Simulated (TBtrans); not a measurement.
# Eigenchannels: pyrimidinedithiol between two carbon chains

The transmission of pyrimidinedithiol between two carbon chains is taken apart here into eigenchannels, independent ways through the junction (PBE in SIESTA and TBtrans, SZP basis). They are numbered by size at each energy, so that one number can stand for different waves at different energies. Both spins are treated alike.

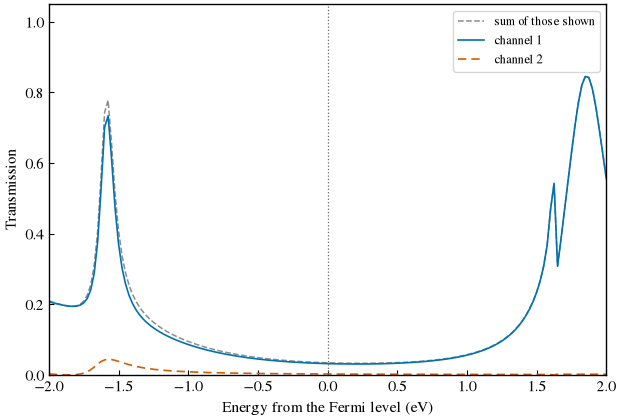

At the Fermi level channel 1, channel 2 and channel 3 pass 0.03, 0.00 and 0.00 of an electron wave for each spin; at low temperature one of them carries about 95 % of the current. The leads are straight, evenly spaced chains, which a free chain of such atoms needn't be.

Values given without a source come from calculations.

Cost of the run (TBtrans, transmission, PBE, HC10SN, 26 atoms, k-mesh 1×1×2, basis SZP, transverse mesh 1×1): 1.5 s of wall time on 4 MPI ranks of Arm Neoverse V1, shared host. The earlier runs whose files it reads are not counted.
